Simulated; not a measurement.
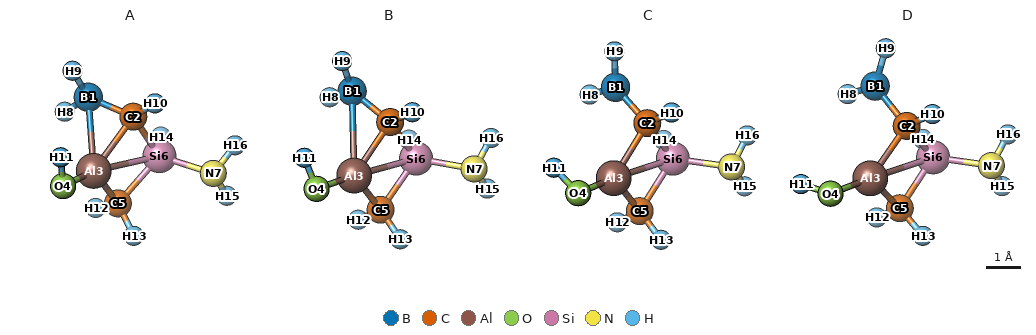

4 geometries from one relaxation of C2H9AlBNOSi, in shuffled order. The picture is a ball-and-stick view, seen at a tilt.

The run prepares the start of a later molecular dynamics calculation, from a guessed geometry.

All numbers below come from RKS PBE-D4/STO-3G. (no spin polarisation; force threshold 0.02 eV/Å; at most 40 steps)

### Put them in the order of the run, from the start to the converged end.

D, C, B, A. They are steps 0, 4, 7, 20, at +1.673 eV, +0.429 eV, +0.138 eV relative to the last. The atom that moves furthest after the best rigid fit is H11 (1.49 Å). By element the largest moves are H 1.49 Å, O 0.54 Å, B 0.45 Å, Al 0.42 Å, N 0.38 Å, C 0.36 Å. Near-neighbour distances that change, for instance: B1–Al3 2.954 → 2.297 Å, Al3–O4 1.902 → 1.709 Å, Al3–Si6 2.820 → 2.634 Å, B1–C2 1.586 → 1.480 Å. Bond angles that change, for instance: B1–C2–Al3 110.5° → 79.3°, O4–Al3–Si6 176.8° → 163.8°, Al3–C2–Si6 93.5° → 83.5°. After 19 accepted moves (20 points after the start) the energy has fallen by 1.673 eV. The largest force component goes from 2.6 to 0.013 eV/Å. The line search rejected the trial step at point 9 of the run, counted from 0.

Limits of the set-up: STO-3G is a minimal basis, so the numbers are rough.

The PBE-D4/STO-3G relaxation behind this (16 atoms in its input) needed 1.8 min (wall time) on one thread of Arm Neoverse V1, with a peak memory of 0.21 GiB. Command: `dft run input.yaml --threads 1 --pin off --max-ram 2048MiB --backend cpu --events-out ev --progress --plain --runs-dir out`. The host was shared, so the time is rough. The program was a development build.
